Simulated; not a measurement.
# Offsets and T(E) for GeI2/MgI2, part 4 of 4

Wanted: offsets, T(E) and decay with thickness for GeI2/MgI2. The lead is GeI2 1T layers and the layer set into it MgI2 1T layers, on a common net of side 4.25 Å (+0.0 % and +2.2 % against typed lattice constants near PBE's). Layer spacings come from each crystal relaxed along the normal on that net, and the joins take the mean spacing. The first steps treat the bulk crystals alone.

PBE+D3(BJ) DFT, plane waves, PAW files (the session's first sound run).

So far, slowest decay in the lead, at its filling level (Å⁻¹): step 6 (transmission through the layer, stack GeI2 12 / MgI2 3 …) 0.312.

## Step 10: Relaxation

This step: PBE+D3(BJ) DFT, plane waves, PAW files.

The stack is relaxed at a fixed cell, since the spacings at the joins were only estimated. The total length stays as laid. The atoms in the middle of the lead are held.

Contents of input.yaml:

```yaml
crystal:
  lattice:
    - [4.25, 0.0, 0.0]
    - [-2.125, 3.6806079661, 0.0]
    - [0.0, 0.0, 40.6039740234]
  atoms:
    - { symbol: I, position: [0.3333333333, 0.6666666667, 0.0] }
    - { symbol: Ge, position: [0.0, 0.0, 0.0428163881] }
    - { symbol: I, position: [0.6666666667, 0.3333333333, 0.0856327762] }
    - { symbol: I, position: [0.3333333333, 0.6666666667, 0.1674988922] }
    - { symbol: Ge, position: [0.0, 0.0, 0.2103152803] }
    - { symbol: I, position: [0.6666666667, 0.3333333333, 0.2531316684] }
    - { symbol: I, position: [0.3333333333, 0.6666666667, 0.3349977844] }
    - { symbol: Ge, position: [0.0, 0.0, 0.3778141725] }
    - { symbol: I, position: [0.6666666667, 0.3333333333, 0.4206305606] }
    - { symbol: I, position: [0.3333333333, 0.6666666667, 0.5024966766] }
    - { symbol: Ge, position: [0.0, 0.0, 0.5453130647] }
    - { symbol: I, position: [0.6666666667, 0.3333333333, 0.5881294528] }
    - { symbol: I, position: [0.3333333333, 0.6666666667, 0.671358759] }
    - { symbol: Mg, position: [0.0, 0.0, 0.7115636186] }
    - { symbol: I, position: [0.6666666667, 0.3333333333, 0.7517684782] }
    - { symbol: I, position: [0.3333333333, 0.6666666667, 0.8363609746] }
    - { symbol: Mg, position: [0.0, 0.0, 0.8765658342] }
    - { symbol: I, position: [0.6666666667, 0.3333333333, 0.9167706938] }
kpoints:
  mp_grid: { grid: [8, 8, 1] }
scf:
  occupations: { method: fixed }
  max_iter: 120
hamiltonian:
  xc: pbe
  dispersion: d3bj
relax:
  f_tol: 0.03
  max_steps: 40
  constraints: [{ sites: [3, 4, 5, 6, 7, 8] }]
output:
  forces: true
```

Command:

```sh
$ dft run input.yaml --threads 4 --pin off --max-ram 10240MiB --backend cpu --events-out ev --progress --plain --runs-dir out
```

Numbers of over 12 decimals in the logs are rounded to 6 here.

The log of the run:

```text
[...]
Crystal: 18 atoms, lattice volume = 635.151 Å³
Basis set: ecut = 420 eV, 12369 PW (Γ), exchange–correlation on 60×60×576 points (8 copies of the dense FFT grid, shifted against one another)
Bands: 168, of which v1, the nominal top of the filled ones, is band 140 counted from 1 (139 counted from 0)
Symmetry: 12 space group operations
[...]
k-points: 10 of 64
[...]
SCF iter   1: F=—  HF=-111198.170577 eV  |F-HF|=—  |Δ(HF+E_count)|=         —  Δρ=8.23e-4  dr2=1.82e-2  ethr=1.77e-3  ⟨swp⟩=5.2  Hψ=5396  notcnv=0  defer=238
[...]
SCF iter   7: F=-111198.164895 eV  HF=-111198.164896 eV  |F-HF|=1.24e-6  |Δ(HF+E_count)|=   4.16e-6  Δρ=1.34e-5  dr2=2.35e-6  ethr=8.04e-9  ⟨swp⟩=2.9  Hψ=5056  notcnv=0
SCF 1 converged in 7 iterations: F = -111198.164895 eV  dr2 = 2.35e-6
[...]
relax step   1: F+E_penalty+E_count = -111198.16489485 eV  Δ(F+E_penalty+E_count) = +0.000e0 eV  max|allowed force component| = 9.541e-3 eV/Å  Δτ_max = 0.0000 Å  (7 SCF iters, dr2 threshold 2.25e-5 eV, accepted)
[...]
SCF iter   4: F=-111198.164896 eV  HF=-111198.164896 eV  |F-HF|=4.77e-9  |Δ(HF+E_count)|=   1.04e-7  Δρ=1.73e-6  dr2=6.09e-8  ethr=3.57e-11  ⟨swp⟩=2.9  Hψ=5193  notcnv=0
SCF 2 converged in 4 iterations: F = -111198.164896 eV  dr2 = 6.09e-8
relax step   2: F+E_penalty+E_count = -111198.16489624 eV  Δ(F+E_penalty+E_count) = -1.388e-6 eV  max|allowed force component| = 9.608e-3 eV/Å  Δτ_max = 0.0000 Å  (4 SCF iters, accepted)
SCF converged after 4 iterations
Free energy (F): -111198.164896 eV
[...]
Internal energy: -111198.164896 eV  (E = F + TS)
E sigma→0 (E₀):  -111198.164896 eV
Fermi energy:    5.591108 eV
[...]
--- Forces (eV/Å), atoms counted from 1 ---
  atom   1  I     -0.00000000     0.00000000     0.00960756
  atom   2  Ge    -0.00000000    -0.00000000    -0.00201880
  atom   3  I      0.00000000    -0.00000000    -0.00374760
  atom   4  I      0.00000000     0.00000000     0.00382403
  atom   5  Ge    -0.00000000     0.00000000    -0.00007093
  atom   6  I     -0.00000000    -0.00000000    -0.00370426
  atom   7  I      0.00000000     0.00000000     0.00370426
  atom   8  Ge     0.00000000     0.00000000     0.00007093
  atom   9  I      0.00000000    -0.00000000    -0.00382403
  atom  10  I      0.00000000     0.00000000     0.00374760
  atom  11  Ge     0.00000000     0.00000000     0.00201880
  atom  12  I     -0.00000000    -0.00000000    -0.00960756
  atom  13  I     -0.00000000    -0.00000000     0.00121496
  atom  14  Mg     0.00000000     0.00000000     0.00186225
  atom  15  I      0.00000000     0.00000000    -0.00044303
  atom  16  I      0.00000000    -0.00000000     0.00044303
  atom  17  Mg    -0.00000000    -0.00000000    -0.00186225
  atom  18  I     -0.00000000     0.00000000    -0.00121496
  max |Σ_I F_I| component: 9.22e-18 eV/Å
--- Relaxed structure (2 steps of the walk, 2 accepted, 0 SCFs on fresh bases) ---
  F+E_penalty+E_count = -111198.16489624 eV   max|allowed force component| = 9.608e-3 eV/Å
  atoms:
    - { symbol: I, position: [0.333333, 0.666667, 0.0] }
    - { symbol: Ge, position: [0.0, 0.0, 0.042816] }
    - { symbol: I, position: [0.666667, 0.333333, 0.085633] }
    - { symbol: I, position: [0.333333, 0.666667, 0.167499] }
    - { symbol: Ge, position: [0.0, 0.0, 0.210315] }
    - { symbol: I, position: [0.666667, 0.333333, 0.2531316684] }
    - { symbol: I, position: [0.333333, 0.666667, 0.334998] }
    - { symbol: Ge, position: [0.0, 0.0, 0.377814] }
    - { symbol: I, position: [0.666667, 0.333333, 0.420631] }
    - { symbol: I, position: [0.333333, 0.666667, 0.5024966766] }
    - { symbol: Ge, position: [0.0, 0.0, 0.545313] }
    - { symbol: I, position: [0.666667, 0.333333, 0.588129] }
    - { symbol: I, position: [0.333333, 0.666667, 0.671359] }
    - { symbol: Mg, position: [0.0, 0.0, 0.711564] }
    - { symbol: I, position: [0.666667, 0.333333, 0.751768] }
    - { symbol: I, position: [0.333333, 0.666667, 0.836361] }
    - { symbol: Mg, position: [0.0, 0.0, 0.876566] }
    - { symbol: I, position: [0.666667, 0.333333, 0.916771] }
```

Run time: 29 s. Hardware: 4 threads of Arm Neoverse V1, shared host; peak memory 2.5 GiB.

Hardly anything moved in the relaxation; the energy changed by under 0.2 meV an atom.

This step gave:

```yaml
free_energy: -111198.1649 eV
```

The largest force component on a free atom ends at 0.0096 eV/Å.

## Step 11: T(E) with relaxed joins, stack GeI2 12 / MgI2 6, barrier thickness 13.34 Å

This step: PBE DFT, plane waves, PAW files; ballistic transmission by layer matching, the first crystal as both leads.

T(E) again on the relaxed positions.

input.yaml, as its differences from that of step 10:

```diff
@@ -31,8 +31,16 @@
   xc: pbe
-  dispersion: d3bj
-relax:
-  f_tol: 0.03
-  max_steps: 40
-  constraints: [{ sites: [3, 4, 5, 6, 7, 8] }]
 output:
-  forces: true
+  eigenvalues: true
+  dos: null
+  transmission:
+    leads: [[4, 7]]
+    kpoints: [[0.0, 0.0], [0.0, 0.1693]]
+    e_range: [-1.5, 3.9]
+    de: 0.07
+  write_potential: true
+  write_density: true
+  volumetric_format: npy
+checkpoint:
+  write: relaxed.run
+  compress: false
+  write_wavefunctions: false
```

The log of the run:

```text
[...]
Crystal: 18 atoms, lattice volume = 635.151 Å³
Basis set: ecut = 420 eV, 12369 PW (Γ)
Bands: 168, of which v1, the nominal top of the filled ones, is band 140 counted from 1 (139 counted from 0)
Symmetry: 12 space group operations
[...]
k-points: 10 of 64
[...]
SCF iter   1: F=—  HF=-111192.743472 eV  |F-HF|=—  |Δ(HF+E_count)|=         —  Δρ=8.38e-4  dr2=1.81e-2  ethr=1.77e-3  ⟨swp⟩=5.0  Hψ=5415  notcnv=0  defer=243
[...]
SCF iter   9: F=-111192.736640 eV  HF=-111192.736640 eV  |F-HF|=3.17e-9  |Δ(HF+E_count)|=   1.78e-7  Δρ=1.51e-6  dr2=2.05e-8  ethr=3.57e-11  ⟨swp⟩=16.1  Hψ=9133  notcnv=0
SCF 1 converged in 9 iterations: F = -111192.736640 eV  dr2 = 2.05e-8
[...]
transmission: 17 of 104 steps passed
transmission: 25 of 104 steps passed
[...]
transmission: 104 of 104 steps passed
SCF converged after 9 iterations
Free energy (F): -111192.736640 eV
[...]
Internal energy: -111192.736640 eV  (E = F + TS)
E sigma→0 (E₀):  -111192.736640 eV
Fermi energy:    5.591056 eV
[...]
--- Band table (eV; the first three rows and the last of 10) ---
  k-point 0: bands = [... 136 lower, 4.8605, 5.2502, 5.3762, 5.5520, 7.5369, 7.6022, 7.6795, 7.7585, ... 24 higher]
  k-point 1: bands = [... 136 lower, 5.4021, 5.4615, 5.5310, 5.5911, 7.8791, 7.9533, 8.0506, 8.1490, ... 24 higher]
  k-point 2: bands = [... 136 lower, 5.0382, 5.1800, 5.3441, 5.4633, 8.0445, 8.2085, 8.4011, 8.5562, ... 24 higher]
  k-point 9: bands = [... 136 lower, 4.9710, 5.1149, 5.2740, 5.3890, 8.6560, 8.7492, 8.8779, 8.9677, ... 24 higher]
--- Transmission ---
  basis      : 139 plane waves across, 52 finite elements along
  points     : 2, as listed
[...]
channels       : 0.000000e0 a spin
[...]
slowest decay  : 0.3122 /Å at (0.0000, 0.0000)
  junction   : crystal 0 to crystal 0, 11.94 to 45.74 Å
    transmission   : 0.000000e0 a spin
[...]
```

Run time: 39 s. Hardware: 4 threads; peak memory 2.4 GiB; 2.5 min of CPU time.

Numbers from this step:

```
free energy : -111192.7366 eV
```

One spin. The transmission, mean over the listed wavevectors by energy, zero at the highest filled level on the SCF mesh:

```csv
energy (eV),"transmission, mean over the listed wavevectors"
-1.5000,0.710
-1.3600,0.924
-1.2200,0.869
-1.0100,0.931
-0.8700,1.31
-0.7300,0.489
-0.5200,0.427
-0.2400,0.116
-0.0300,0.0100
0.2500,0
0.5300,0
0.7400,0
1.0200,0
1.2300,0
1.5100,0
1.7200,0
2.0000,0.00874
2.2800,1.9e-6
2.4900,2.9e-4
2.7700,0
2.9800,9.4e-9
3.2600,4.5e-4
3.4700,0
3.7500,0
```

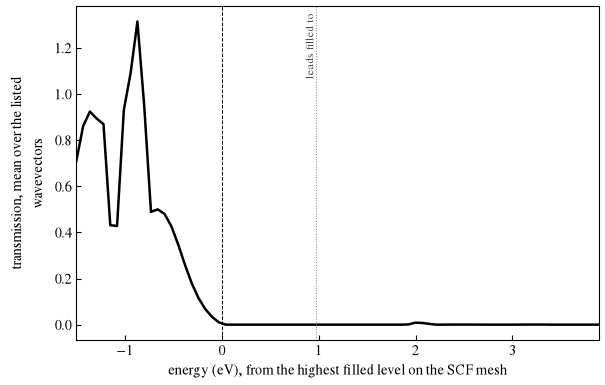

Transmission, mean over the listed wavevectors, plotted against energy.

At the listed wavevectors the lead's channels close after -0.03 eV and open again at +1.93 eV (grid energies). At +2.13 eV, 0.2 eV over the upper of these grid energies, the mean transmission is 0.0041, and at -0.23 eV it is 0.11. In the worse lead the potential repeats within 9.3 meV, which the program lets pass.

## Step 12: Band offsets on the relaxed joins

This step: Band offsets by the line-up of averaged potentials, PBE DFT, plane waves, PAW files.

The spacings at the joins set the interface dipole, so the alignment is repeated on the relaxed stack.

Contents of align.yaml:

```yaml
offset:
  left: { bulk: { run: GeI2.run }, window: [7.386, 16.473], period: 6.8011 }
  right: { bulk: { run: MgI2.run }, window: [28.907, 35.607], period: 6.6997 }
  interface: { run: relaxed.run, axis: 3 }
```

Command:

```sh
$ dft align-bands align.yaml -- --threads 4 --pin off
```

The log of the run:

```text
valence offset -0.451 eV, conduction offset +0.916 eV (right less left)
[...]
line-up -0.0953 eV
```

It took 0.08 s on 4 threads.

The valence offset is -0.45 eV. Inside the windows the averaged potential varies by 0.0025 eV at most, within the program's limit of 0.03 eV. By hand: the valence edge lies -0.029 eV from the mean potential in the first crystal and -0.385 eV in the second, and the means differ by -0.095 eV across the join, so the offset is (-0.385) − (-0.029) + (-0.095) = -0.451 eV.

## Step 13: A repeat with changed settings

This step: PBE DFT, plane waves, PAW files; ballistic transmission by layer matching, the first crystal as both leads; changed: kpoints.mp_grid.grid = [10, 10, 1], kpoints.mp_grid.shift = [0.5, 0.5, 0.0].

System of this step: GeI2 (12) / MgI2 (3). The cell holds 15 atoms: 10 I, 4 Ge and 1 Mg. Cell: a = 4.250 Å, b = 4.250 Å, c = 33.904 Å, α = 90.0°, β = 90.0°, γ = 120.0°. Regions: 0: GeI2, 12 atoms (8 I and 4 Ge); 1: MgI2, 3 atoms (2 I and 1 Mg). The structure's axis is c.

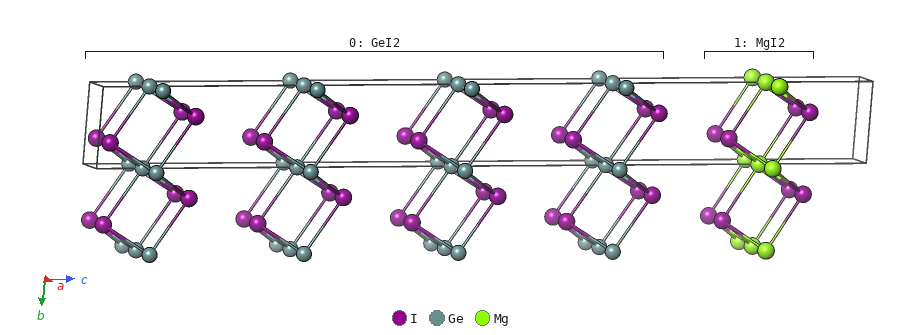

The cell of this step (iodine purple, germanium teal, magnesium green). 2×2×1 cells are drawn. Some periodic images of atoms are drawn too.

This run repeats an earlier one, its twin (the barrier run, GeI2 12 / MgI2 3), with two settings changed (kpoints.mp_grid.grid, kpoints.mp_grid.shift; files written aside). It is meant to test whether the SCF mesh is converged. Where the input is shown as a difference, that is against the step before, not the twin.

Contents of input.yaml:

```yaml
crystal:
  lattice:
    - [4.25, 0.0, 0.0]
    - [-2.125, 3.6806079661, 0.0]
    - [0.0, 0.0, 33.9042283477]
  atoms:
    - { symbol: I, position: [0.3333333333, 0.6666666667, 0.0] }
    - { symbol: Ge, position: [0.0, 0.0, 0.0512772475] }
    - { symbol: I, position: [0.6666666667, 0.3333333333, 0.1025544951] }
    - { symbol: I, position: [0.3333333333, 0.6666666667, 0.200598008] }
    - { symbol: Ge, position: [0.0, 0.0, 0.2518752555] }
    - { symbol: I, position: [0.6666666667, 0.3333333333, 0.303152503] }
    - { symbol: I, position: [0.3333333333, 0.6666666667, 0.4011960159] }
    - { symbol: Ge, position: [0.0, 0.0, 0.4524732635] }
    - { symbol: I, position: [0.6666666667, 0.3333333333, 0.503750511] }
    - { symbol: I, position: [0.3333333333, 0.6666666667, 0.6017940239] }
    - { symbol: Ge, position: [0.0, 0.0, 0.6530712714] }
    - { symbol: I, position: [0.6666666667, 0.3333333333, 0.704348519] }
    - { symbol: I, position: [0.3333333333, 0.6666666667, 0.8040245993] }
    - { symbol: Mg, position: [0.0, 0.0, 0.8521742595] }
    - { symbol: I, position: [0.6666666667, 0.3333333333, 0.9003239197] }
kpoints:
  mp_grid: { grid: [10, 10, 1], shift: [0.5, 0.5, 0.0] }
scf:
  occupations: { method: fixed }
  max_iter: 120
hamiltonian:
  xc: pbe
output:
  eigenvalues: true
  transmission:
    leads: [[4, 7]]
    kpoints: [[0.0, 0.0], [0.0, 0.1693]]
    e_range: [-1.5, 3.9]
    de: 0.07
  write_potential: true
  write_density: true
  volumetric_format: npy
```

Command:

```sh
$ dft run input.yaml --threads 4 --pin off --max-ram 10240MiB --backend cpu --events-out ev --progress --plain --runs-dir out
```

The log of the run:

```text
Warning: crystal.symmetry: narrowed to the stabiliser of the k-point mesh — unitary ops 12 → 4; excluded 8 operations that carry a point of the 10×10×1 mesh (shift [0.5, 0.5, 0]) off the mesh (the run samples exactly the mesh kpoints.mp_grid names, as under crystal.symmetry.detect: false, and its converged state has the mesh's symmetry, not the crystal's; ε∞, the Born charges and the force constants of a linear response (`dielectric:` by the response, `phonons.method: dfpt`) are averaged over those of the crystal's operations that the state keeps within a tolerance, where `mesh_tensors`, `unaveraged_element` or `gamma_mean_max_change_ev_ang2` stands beside them; [rest of the remark cut]
[...]
Crystal: 15 atoms, lattice volume = 530.350 Å³
Basis set: ecut = 420 eV, 10307 PW (Γ)
Bands: 142, of which v1, the nominal top of the filled ones, is band 118 counted from 1 (117 counted from 0)
Symmetry: 4 space group operations
k-points: 30 of 100
[...]
SCF iter   1: F=—  HF=-94239.970451 eV  |F-HF|=—  |Δ(HF+E_count)|=         —  Δρ=8.76e-4  dr2=1.44e-2  ethr=1.77e-3  ⟨swp⟩=5.0  Hψ=13249  notcnv=0  defer=614
[...]
SCF iter   9: F=-94239.963913 eV  HF=-94239.963913 eV  |F-HF|=1.23e-8  |Δ(HF+E_count)|=   1.34e-7  Δρ=1.80e-6  dr2=2.53e-8  ethr=4.24e-11  ⟨swp⟩=15.6  Hψ=23381  notcnv=0
SCF 1 converged in 9 iterations: F = -94239.963913 eV  dr2 = 2.53e-8
[...]
transmission: 9 of 88 steps passed
transmission: 25 of 88 steps passed
[...]
transmission: 88 of 88 steps passed
SCF converged after 9 iterations
Free energy (F): -94239.963913 eV
[...]
Internal energy: -94239.963913 eV  (E = F + TS)
E sigma→0 (E₀):  -94239.963913 eV
Fermi energy:    5.658342 eV
[...]
--- Band table (eV; the first three rows and the last of 30) ---
  k-point 0: bands = [... 114 lower, 5.2812, 5.4924, 5.5598, 5.6540, 7.8822, 7.9256, 7.9678, 8.0477, ... 20 higher]
  k-point 1: bands = [... 114 lower, 5.4449, 5.5143, 5.5852, 5.6449, 8.0684, 8.1484, 8.2545, 8.3755, ... 20 higher]
  k-point 2: bands = [... 114 lower, 5.0722, 5.1967, 5.3748, 5.4625, 8.2282, 8.3632, 8.5260, 8.6707, ... 20 higher]
  k-point 29: bands = [... 114 lower, 4.6650, 4.7667, 4.8640, 5.0483, 8.2551, 8.3212, 8.5825, 8.6421, ... 20 higher]
--- Transmission ---
  basis      : 139 plane waves across, 44 finite elements along
  points     : 2, as listed
[...]
channels       : 0.000000e0 a spin
[...]
slowest decay  : 0.3150 /Å at (0.0000, 0.0000)
  junction   : crystal 0 to crystal 0, 11.94 to 39.04 Å
    transmission   : 0.000000e0 a spin
[...]
```

It took 60 s on 4 threads; peak memory 2.7 GiB; 3.9 min of CPU time.

This step gave:

* free energy: -94239.9639 eV
* Fermi energy: 5.658 eV
* gap on the k-mesh: 2.054 eV

One spin. The transmission, mean over the listed wavevectors by energy, zero at the highest filled level on the SCF mesh:

```csv
energy (eV),"transmission, mean over the listed wavevectors"
-1.5000,0.866
-1.2200,1.05
-1.0100,1.39
-0.7300,0.493
-0.5200,0.470
-0.2400,0.321
-0.0300,0.0783
0.2500,0
0.5300,0
0.7400,0
1.0200,0
1.2300,0
1.5100,0
1.7200,0
2.0000,0.125
2.2800,0.00464
2.4900,0.0431
2.7700,0
2.9800,1.4e-4
3.2600,0.0153
3.4700,0
3.7500,0
```

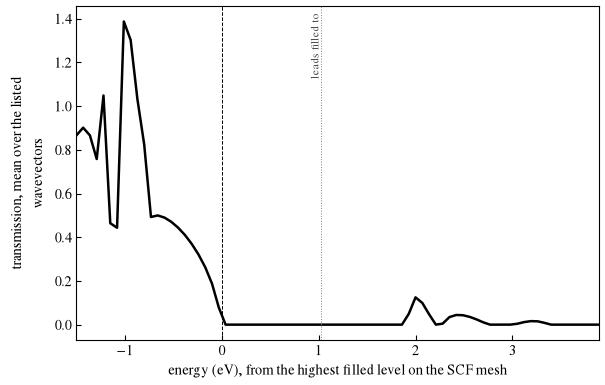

Transmission, mean over the listed wavevectors, plotted against energy.

The mean transmission between -1.50 and +3.89 eV is 0.186 against 0.187 in the twin: no change within 1 %, at 2.1 times the CPU time.

## Step 14: Outcome

```json
{
  "valence-band offset (barrier less lead)": "-0.451 eV",
  "conduction-band offset (barrier less lead)": "0.916 eV",
  "valence-band offset, relaxed joins": "-0.451 eV",
  "conduction-band offset, relaxed joins": "0.916 eV"
}
```

**Reading.** On joins as laid the valence offset is -0.45 eV and the conduction offset +0.92 eV. The second crystal's gap straddles the lead's (type I), so it is a barrier for electrons and for holes. Relaxing the joins leaves the cell's gap unchanged within 5 meV. The offsets join the lowest edges, whatever their valley, so carriers of one wavevector can meet a higher barrier. On relaxed joins the offsets are -0.45 and +0.92 eV, of the same type. A semilocal functional narrows gaps, and that error enters the offsets. The transmission is the mean over the listed wavevectors alone, without spin-orbit coupling.

[Logs are printed without paths, hosts, clocks, repeated set-up lines and the standing remarks that a program may print on its own settings, such as how far it seeks lower states.]

[Hosts, paths, dates, database ids (printed as entryN), source tags and the programs' standing remarks are cut or masked in the printed files.]
